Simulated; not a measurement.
Single-point calculation, with input and output: ZnSe

ZnSe (Fm-3m, 2 atoms in the cell), computed with DFT, PBE, PAW with the program's default frozen-core files, scalar-relativistic, no spin polarisation.

Its volume is 0.86 times that of the source entry. It belongs to a series of runs on one base structure; here: volume scaled by 0.86, to set the pressure. Figures and captions count atoms from 1; the log counts them from 0 in places.

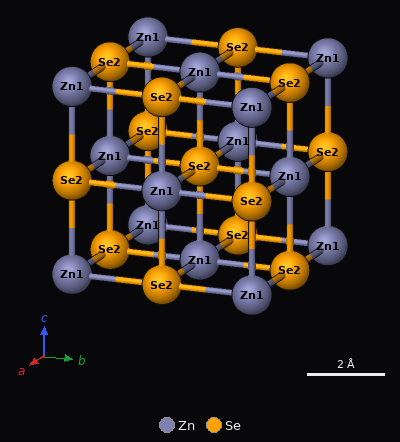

*The structure (ball-and-stick view of the cell 4 times as large as that of the calculation, set on its symmetry axes, seen slightly off an axis; atoms are numbered from 1 in the order of the input).*

Input file:
```yaml
crystal:
  lattice:
    - [0.0, 2.5519282316, 2.5519282316]
    - [2.5519282316, 0.0, 2.5519282316]
    - [2.5519282316, 2.5519282316, 0.0]
  atoms:
    - { symbol: Zn, position: [0.0, 0.0, 0.0] }
    - { symbol: Se, position: [0.5, 0.5, 0.5] }
kpoints:
  mp_grid: { grid: [14, 14, 14] }
scf:
  occupations: { method: fermi_dirac, width: 0.05 }
hamiltonian:
  xc: pbe
  pseudopotentials: { kind: paw }
output:
  forces: true
  stress: true
  eigenvalues: true
```

Machine: 1 thread of Arm Neoverse V2, 24 GiB of memory available, shared host.

Command:
```bash
dft run input.yaml --threads 1 --pin off --max-ram 3584MiB --backend cpu --events-out ev --progress --plain --runs-dir out
```

Output:
```
Engine: dft, aarch64-unknown-linux-gnu
Pseudopotentials: kind: paw
Pseudopotential: Zn, paw, valence charge 12, recommended cutoff 420 eV (normal), Zn.paw
Pseudopotential: Se, paw, valence charge 16, recommended cutoff 420 eV (normal), Se.paw
Functional definition: PBE
  parameter kappa = 0.804
  parameter beta = 0.06672455060314922
  exchange = pbe_x(kappa = kappa, mu = beta*pi^2/3)
  correlation = pbe_c(beta = beta)
Crystal: 2 atoms, lattice volume = 33.238 Å³
Basis set: ecut = 420 eV, 645 PW (Γ), exchange–correlation on 50×50×50 points (8 copies of the dense FFT grid, shifted against one another)
Bands: 18, of which v1, the nominal top of the filled ones, is band 14 counted from 1 (13 counted from 0)
Symmetry: 48 space group operations
Space group: Fm-3m (ITA 225), of the structure as read, at distance tolerance 3.2e-5 Å
k-points: 104 of 2744
Non-local potential: Zn, projectors of the file, l = 0: 2, l = 1: 2, l = 2: 3, l = 3: 1
Non-local potential: Se, projectors of the file, l = 0: 2, l = 1: 2, l = 2: 3, l = 3: 1
PAW form: soft (Blöchl's): semilocal exchange-correlation on the pseudo side does not see the compensation charge
PAW one-centre angular grid: Zn, 590 points (default); XC on 64 Gauss nodes
PAW one-centre angular grid: Se, 590 points (default); XC on 64 Gauss nodes
Initial density: superposition of atomic densities (neutral atoms: chi_scale 0, normalization atom), corrected by the library's trained network
Initial wavefunctions: pseudopotential atomic-orbital guess
Functional: x = pbe(κ = 0.804, μ = 0.2195149727645171), c = pbe(β = 0.06672455060314922)
SCF iter   1: F=—  HF=-8788.698313 eV  |F-HF|=—  |Δ(HF+E_count)|=         —  Δρ=8.45e-4  dr2=1.49e-4  ethr=1.77e-3  ⟨swp⟩=5.6  Hψ=9390  notcnv=0
preconditioner: auto → Kerker (q_TF=auto, 2.651 Å⁻¹)  [metal: Δε(μ)=0.001 eV  Ē_g=12.774 eV  σ=0.050 eV  W_gap=0.01  n_scr=14 (ndim 8)  ℏωp=27.3 eV  f_vac=0.000  D(μ)=0.68/eV (n_scr^D=0)]
SCF iter   2: F=—  HF=-8788.698436 eV  |F-HF|=—  |Δ(HF+E_count)|=   1.23e-4  Δρ=5.02e-4  dr2=3.89e-5  ethr=5.32e-7  ⟨swp⟩=2.3  Hψ=4201  notcnv=0
SCF iter   3: F=—  HF=-8788.698469 eV  |F-HF|=—  |Δ(HF+E_count)|=   3.31e-5  Δρ=2.59e-4  dr2=1.31e-5  ethr=1.39e-7  ⟨swp⟩=2.2  Hψ=3198  notcnv=0
SCF iter   4: F=—  HF=-8788.698476 eV  |F-HF|=—  |Δ(HF+E_count)|=   6.79e-6  Δρ=6.20e-5  dr2=9.49e-7  ethr=4.66e-8  ⟨swp⟩=2.0  Hψ=2812  notcnv=0
SCF iter   5: F=—  HF=-8788.698476 eV  |F-HF|=—  |Δ(HF+E_count)|=   3.07e-8  Δρ=4.52e-5  dr2=3.50e-7  ethr=3.39e-9  ⟨swp⟩=2.0  Hψ=3335  notcnv=0
SCF iter   6: F=-8788.698475 eV  HF=-8788.698475 eV  |F-HF|=1.20e-8  |Δ(HF+E_count)|=   3.17e-7  Δρ=1.05e-5  dr2=3.70e-8  ethr=3.57e-10  ⟨swp⟩=3.1  Hψ=7610  notcnv=0
SCF 1 converged in 6 iterations: F = -8788.698475 eV  dr2 = 3.70e-8
  greatest PAW one-centre occupation: 1.000 electrons in one spin orbital (limit 2), on the Se atom at site 1 (counted from 0), in its partial waves of l = 2
```

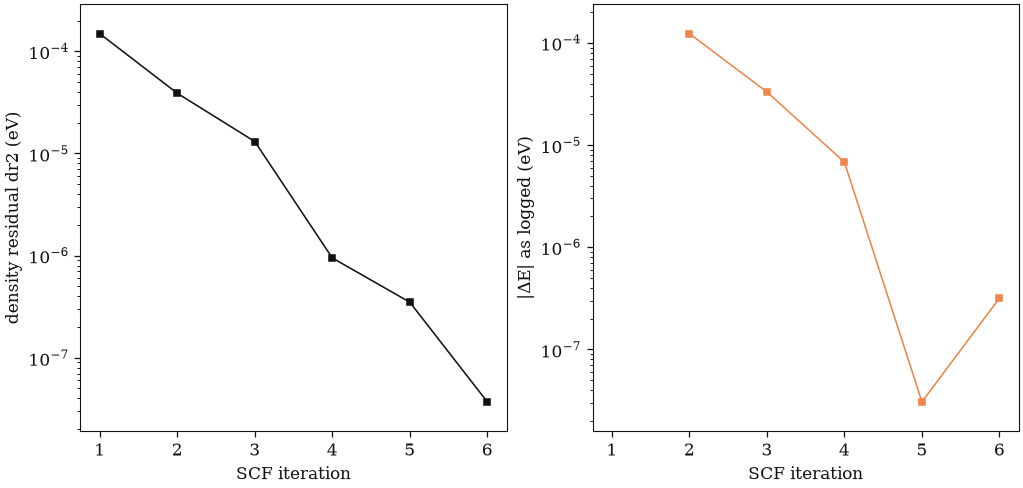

*Convergence of the self-consistent field: density residual dr2 and size of the energy change against the SCF iteration.*

The residual falls at every step.

```
SCF converged after 6 iterations
Free energy (F): -8788.698475 eV
Harris-Foulkes:  -8788.698475 eV  (|F-HF|=1.20e-8)
Internal energy: -8788.693187 eV  (E = F + TS)
E sigma→0 (E₀):  -8788.695831 eV
Entropy (-TS):   -0.005288 eV (-2.644 meV/atom)
Fermi energy:    11.702471 eV
--- Per-component energies (eV) ---
  E_band       = -260.979931
  E_kinetic    = 253.757181
  E_local      = -3600.034293  (includes V_loc(G=0)·N_el)
  E_nonlocal   = 19.135772
  E_hartree    = 1698.759164
  E_xc         = -243.237014
  E_vxc        = -152.707990  (∫ρ·V_xc dr)
  E_paw        = -3739.691982  (= ΣΔE_a)
  E_vpaw       = -178.644446  (= ΣTr[D̂ρ^β])
  E_aug_tail   = -0.000929  (compensation charges beyond the density's cutoff)
  E_ewald      = -3177.381086
  E_smearing   = -0.005288  (= −TS)
  E_closure    = -0.000000  (closes the sum)
  Σ components = -8788.698475   (vs F -8788.698475, Δ=0.00e0)
--- Forces (eV/Å), atoms counted from 1 ---
  atom   1  Zn    -0.00000000     0.00000000     0.00000000
  atom   2  Se     0.00000000    -0.00000000     0.00000000
  max |Σ_I F_I| component: 1.30e-29 eV/Å
--- Stress (GPa, compression-positive) ---
       15.085969       0.000000      -0.000000
        0.000000      15.085969       0.000000
       -0.000000       0.000000      15.085969
  P = ⅓ Tr σ = 15.0860 GPa (150.860 kbar)
--- Band table (eV; the first three rows and the last of 104) ---
  k-point 0: bands = ["-35.6273", "-35.6273", "-35.6215", "-35.6215", "-35.6215", "-3.2722", "4.7468", "4.7468", "4.7671", "4.7671", "4.7671", "11.0990", "11.0990", "11.0990", "13.4417", "20.3434", "20.3434", "20.3434"]
  k-point 1: bands = ["-35.6273", "-35.6273", "-35.6215", "-35.6215", "-35.6215", "-3.2074", "4.7297", "4.7297", "4.7587", "4.7735", "4.7735", "10.4052", "11.1175", "11.1175", "14.0514", "19.8613", "20.3575", "20.3575"]
  k-point 2: bands = ["-35.6273", "-35.6273", "-35.6215", "-35.6214", "-35.6214", "-3.0170", "4.6786", "4.6786", "4.7292", "4.7956", "4.7956", "9.1602", "11.1725", "11.1725", "14.9779", "19.2352", "19.8311", "19.8311"]
  k-point 103: bands = ["-35.6276", "-35.6268", "-35.6212", "-35.6207", "-35.6198", "-1.0434", "4.5093", "4.6303", "4.6780", "4.9883", "5.3227", "6.7510", "7.3667", "7.4175", "14.8638", "18.3738", "19.1970", "20.9133"]
```

Summary:

```json
{"quantity": "outcome", "value": "converged"}
{"quantity": "space group (tolerance 0.01 Å)", "value": "Fm-3m (225)"}
{"quantity": "electrons treated", "value": "28"}
{"quantity": "free energy", "value": "−8788.6985 eV"}
{"quantity": "Fermi energy", "value": "11.702 eV"}
{"quantity": "pressure", "value": "15.09 GPa"}
{"quantity": "largest force (length of the vector)", "value": "under 0.001 eV/Å"}
{"quantity": "wall time", "value": "2.6 s"}
{"quantity": "peak memory", "value": "0.34 GiB"}
```

Remarks:

The cell is under a pressure of 15.1 GPa at this level, so it is not at its equilibrium volume.
